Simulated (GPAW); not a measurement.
# Pt chain with a Ni atom bridging one bond: current against bias, fitted and tested on a withheld row

System: Pt chain with a Ni atom bridging one bond, 16 Pt and 1 Ni in the cell. Cell as run: a = 9.000, b = 9.000, c = 38.600 Å, angles 90.0, 90.0, 90.0°, 17 atoms. From the study “A Pt chain with a Ni atom bridging one bond: relaxation, then transmission at several levels”.

Method: GPAW LCAO, PAW setups; relaxation of the junction within the symmetry of its start, lead ends held; GPAW LCAO, PAW setups; Landauer transmission from Green's functions with principal layers (ASE), zero bias (GPAW 26.7.0). Settings shared by all rows: DZP basis, PBE, grid spacing 0.18 Å, smearing width 0.1 eV, energies (-2, 2, 0.025) eV, broadening 0.0001 eV, 1×1×2 SCF mesh, 10 k-points along the leads, period 12 Å, temperature 300 K, collinear spin, starting moments on Ni, summing to 1 μB. The leads kept an estimated spacing and the cell its length, so the junction may be under some tension or compression. The geometry comes from the orbital basis, which tends to overbind, and kept the symmetry of the start, so a structure of lower symmetry may lie lower. Spin-orbit coupling is left out, which matters for the heavy atoms here. The currents use the zero-bias T(E) throughout, which holds only while the bias is small against the distance to the nearest feature. One magnetic start was tried; another order may lie lower.

Current through one cell, from the zero-bias transmission. not self-consistent under bias; the bias window is split evenly.

Results; the value marked ? is withheld:

```
bias (V)  current (μA)
     0.1          12.6
     0.2          25.6
     0.5          65.4
       1             ?
     1.5         201.6
       2         268.4
```

Choose a law, fit it, and give the withheld current (bias = 1 V).

**Law.** With a transmission fixed at zero bias and a window split evenly, the current is odd in the bias: the first term is the conductance and the next ones follow the change of the transmission across the window. In symbols, I = c1 V + c3 V³ + c5 V⁵, with current in μA.

**Fit.** Least squares on 5 rows gives c1 = 129.492, c3 = 3.4843 and c5 = -0.57697.

```
bias (V)  computed     fit  computed − fit
     0.1      12.6   12.95           -0.35
     0.2      25.6   25.93           -0.33
     0.5      65.4   65.16            0.24
     1.5     201.6  201.62           -0.02
       2     268.4  268.40            0.00
```

In this fit the linear term is a conductance of 1.67 G₀ (G₀ = 77.48 μS).

**Prediction.** At bias = 1 V the law predicts 132.40 μA. The computed value is 137.3 μA, 4.90 above the prediction (3.7 % of it). The row lies between fitted rows, so this is an interpolation. The miss is 20 times the rms residual of the fit, 0.24.

So the prediction fails: the law follows the fitted rows but not this one.

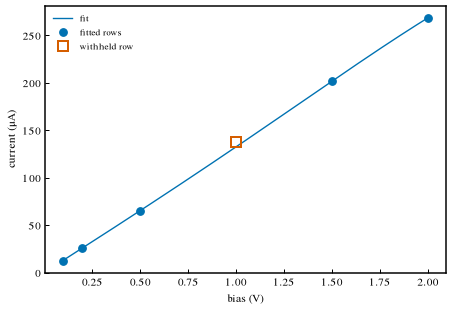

The rows, the fitted law and the withheld row.

Run time: 20 min on 1 thread of Arm Neoverse V1, shared host (GPAW, transmission, PBE, LCAO, spin-polarised, NiPt16, 17 atoms, k-mesh 1×1×2, basis dzp, transverse mesh 1×1).

[Logs are printed without paths, hosts, clocks, repeated set-up lines and the standing remarks that a program may print on its own settings, such as how far it seeks lower states.]

[Hosts, paths, dates, database ids (printed as entryN), source tags and the programs' standing remarks are cut or masked in the printed files.]
